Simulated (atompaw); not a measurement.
**Pseudopotential generation for Ho: PAW (atompaw), PBE**

Task: generate the file, and judge it by its logarithmic derivatives, its ghosts and its cutoff.

Method: atompaw 4.2.0.5, PBE, scalar-relativistic.

## Step 1: Starting point

Typed settings, in words:

| Quantity | Value |
| --- | --- |
| element | holmium (Ho, Z = 67) |
| type | PAW |
| frozen core | [Kr] 4d10 |
| valence charge | 21 |
| reference configuration | 4f11 5s2 5p6 5d0.5 6s1.5 6p0 |
| partial waves | 5s (bound): rc 1.95 bohr; 6s (bound): rc 3.00 bohr; 5p (bound): rc 2.55 bohr; 6p (bound, empty): rc 2.80 bohr; 5d (bound): rc 3.00 bohr; 5d channel at 1.8 Ry: rc 3.00 bohr; 4f (bound): rc 1.35 bohr; 4f channel at 1.25 Ry: rc 1.35 bohr |
| local potential | bessel scheme, radius 2.70 bohr |
| core correction | smooth core density matched at 2.75 bohr |
| augmentation charge | gaussian compensation charge, radius 2.95 bohr; PAW radius 3.00 bohr; waves and projectors: custom polynom2 7 10 vanderbiltortho |

The nodes and maxima of the atom's own shells, from an earlier all-electron run, set the scale for the radii.

All-electron outer shells of the reference configuration (PBE, scalar-relativistic, ld1.x):

```csv
shell,level (eV),outermost node (bohr),outermost maximum (bohr)
4p,-302.65,0.27,0.51
4d,-158.80,0.25,0.52
5s,-49.97,0.61,1.14
5p,-25.50,0.66,1.29
6s,-3.69,1.55,3.43
4f,-2.78,–,0.53
6p,-1.14,1.90,4.87
5d,-0.90,0.75,2.16
```

## Step 2: Generating the potential

Ho.input reads:

```
Ho 67
GGA-PBE scalarrelativistic loggrid 2001 logderivrange -6 5 276
6 6 5 4 0 0
6 0 1.5
6 1 0
5 2 0.5
4 3 11
0 0 0
c
c
c
c
v
v
c
c
c
v
v
c
c
v
v
3
3.00 2.95 2.70 2.75
n
n
y
1.8
n
y
1.25
n
custom polynom2 7 10 vanderbiltortho gaussian
bessel
1.95
3.00
2.55
2.80
3.00
3.00
1.35
1.35
PWSCFOUT
UPFDX 0.0125d0 UPFXMIN -7.d0 UPFZMESH 67.d0
END
```

On the command line:

```console
atompaw < Ho.input > Ho.log
```

What the program wrote to the file Ho (summary file):

```text
 Completed calculations for Ho (AE)

 Exchange-correlation type: GGA, Perdew-Burke-Ernzerhof

 Radial integration grid is logarithmic 
 r0 =   1.0133651E-04 h =   6.7895459E-03   n =      2001 rmax =   8.0000000E+01

 Scalar relativistic calculation

 AEatom converged in  61 iterations
   nz     =  67.00
   delta  =       5.433913116433E-15

 All Electron Orbital energies:         
  n  l      occupancy      energy
  1  0      2.0000000E+00 -4.0792221E+03
  2  0      2.0000000E+00 -6.8228642E+02
  3  0      2.0000000E+00 -1.5236617E+02
  4  0      2.0000000E+00 -3.0075211E+01
  5  0      2.0000000E+00 -3.6731048E+00
  6  0      1.5000000E+00 -2.7141499E-01
  2  1      6.0000000E+00 -6.0438782E+02
  3  1      6.0000000E+00 -1.2856605E+02
  4  1      6.0000000E+00 -2.2244577E+01
  5  1      6.0000000E+00 -1.8741279E+00
  6  1      0.0000000E+00 -8.3747085E-02
  3  2      1.0000000E+01 -9.8390550E+01
  4  2      1.0000000E+01 -1.1672145E+01
  5  2      5.0000000E-01 -6.6002267E-02
  4  3      1.1000000E+01 -2.0467004E-01

 Total energy
   Total                    :   -25232.59394500663620

 ---
 Completed calculations for Ho (SC)

 Exchange-correlation type: GGA, Perdew-Burke-Ernzerhof

 Radial integration grid is logarithmic 
 r0 =   1.0133651E-04 h =   6.7895459E-03   n =      2001 rmax =   8.0000000E+01

 Scalar relativistic calculation

 SCatom converged in   7 iterations
   nz     =  67.00
   delta  =       3.314152580939E-15

 Valence Electron Orbital energies:         
  n  l      occupancy      energy
   5  0      2.0000000E+00 -3.6731048E+00
   6  0      1.5000000E+00 -2.7141498E-01
   5  1      6.0000000E+00 -1.8741279E+00
   6  1      0.0000000E+00 -8.3747085E-02
   5  2      5.0000000E-01 -6.6002270E-02
   4  3      1.1000000E+01 -2.0467004E-01

 Total energy
   Total                    :   -25232.59394500194685
   Valence                  :     -829.47525004166653

 PAW parameters: 
       lmax =            3
         rc =    3.0121183536756688     
        irc =         1518
   rc_shape =    2.9513841783729271     
    rc_vloc =    2.7020399064206582     
    rc_core =    2.7576432014777938     
   Vloc: truncated form - Vps(r)=A.sin(qr)/r for r<rc
   Projector type: improved polynomial pseudization + Vanderbilt ortho.
   Gaussian compensation charge shape with gausstol =   1.0000E-04

 Number of basis functions     8
 No.   n  nodes  l      Energy         Cp coeff         Occ
  1    5    4    0   -0.3673105E+01 -0.3037831E+00  0.2000000E+01
  2    6    5    0   -0.2714150E+00  0.6247850E+01  0.1500000E+01
  3    5    3    1   -0.1874128E+01 -0.7803853E+01  0.6000000E+01
  4    6    4    1   -0.8374708E-01  0.1657505E+03  0.0000000E+00
  5    5    2    2   -0.6600227E-01  0.1520777E+02  0.5000000E+00
  6  999    3    2    0.1800000E+01 -0.4774395E+01  0.0000000E+00
  7    4    0    3   -0.2046700E+00 -0.4901239E+00  0.1100000E+02
  8  999    1    3    0.1250000E+01 -0.8496072E+01  0.0000000E+00

 Eigenvalues of overlap operator (in the basis of projectors):
    1        2.42181991E-01
    2        2.81181930E+00
    3        3.06678578E+00
    4        4.20582984E+00
    5        2.16527169E+01
    6        1.12070706E+03
    7        1.94644421E+03
    8        1.02880779E+04

 Orbital leakage outside PAW augmentation regions
   orb  is_core?  %out_of_sphere
   1 0    T           0.00
   2 0    T          -0.00
   3 0    T           0.00
   4 0    T           0.00
   5 0    F           0.20
   6 0    F          76.44
   2 1    T           0.00
   3 1    T          -0.00
   4 1    T           0.00
   5 1    F           1.65
   6 1    F          94.62
   3 2    T           0.00
   4 2    T           0.00
   5 2    F          56.05
   4 3    F           0.88

 Summary of PAW energies
   Total valence energy     :   -829.47457785397592
   Smooth energy            :     50.01898590171704
   One center               :   -879.49356375569300
   Smooth kinetic           :     32.25180794347736
   Vloc energy              :     17.96981049948085
   Smooth exch-corr         :     -8.22268923656199
   One-center xc            :   -532.29804558062540
```

Wall time 41 s (1 thread of Intel Xeon Platinum 8488C, shared host).

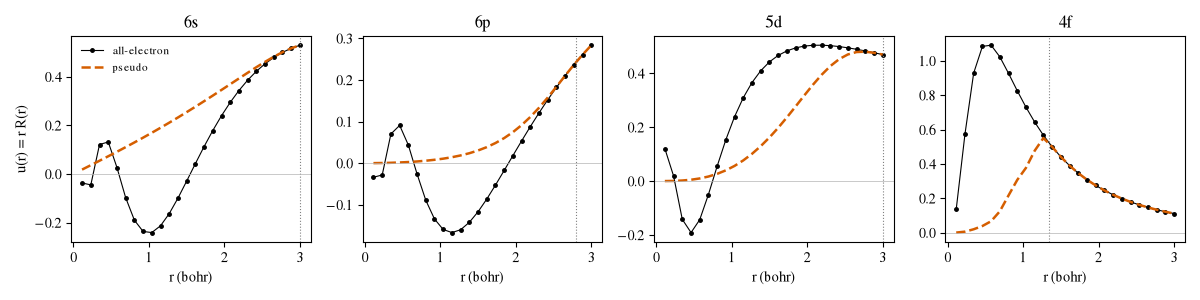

All-electron and pseudo partial waves (6s, 6p, 5d, 4f), with the matching radii dotted. The curves join 26 sampled radii, too few to resolve the innermost nodes.

## Step 3: Scattering by logarithmic derivatives

Taken from the files of the generation run. The phase is arctan(r·u′/u) with u = r·R, unwrapped, with energies in Ry. A pole is an energy at which the radial function vanishes at the test radius. The pseudo phase is shifted by a multiple of π to meet the all-electron one at the reference energy. Levels narrower than the energy grid can be missing from the poles. The last column is the largest difference on the grid between −1 and +1 Ry.

| channel | radius (bohr) | reference (Ry) | poles AE | poles PS | window around the reference with phases within 0.05 rad (Ry) | largest difference near zero (rad) |
| --- | --- | --- | --- | --- | --- | --- |
| s | 3.01 | -0.27 | -3.64, 2.03 | -3.64, 1.69 | below 1.9 | 0.028 |
| p | 3.01 | -0.08 | -1.77, 3.32 | -1.77, 2.91 | below 0.7 | 0.074 |
| d | 3.01 | -0.07 | 0.66 | 0.67 | below 2.5 | 0.004 |
| f | 3.01 | -0.20 | -0.17, 3.36 | -0.17, 3.50 | below 4.3 | 0.002 |

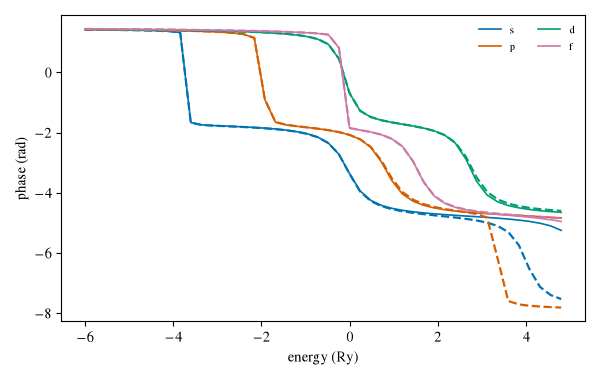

Phases by channel: all-electron solid, pseudo dashed.

## Step 4: Plane-wave convergence, by spherical Bessel functions

A separate test, outside the generator: the pseudo-atom's Hamiltonian at the reference potential is diagonalised in spherical Bessel functions j_l(qr) that vanish at 20 bohr, with q² up to the cutoff.

Even at 400 Ry an occupied level stays 7 mRy from its reference, so no cutoffs are read. The ghost test is not conclusive.

## Step 5: Results

| quantity | value |
| --- | --- |
| cutoffs | not determined |
| bound ghosts | not determined |
| largest phase difference near zero energy, channels read | 0.074 rad |
| lowest eigenvalue of the overlap (Bessel basis) | 0.380 (s) |
| share of valence orbitals outside the PAW sphere | 5s 0 %, 6s 76 %, 5p 2 %, 6p 95 %, 5d 56 %, 4f 1 % |
| UPF file | written |

Even at 400 Ry an occupied level stays 7 mRy from its reference, so no cutoffs are read. Ghosts could not be judged. Near zero energy the largest phase difference among the channels read is 0.07 rad, in the p channel.
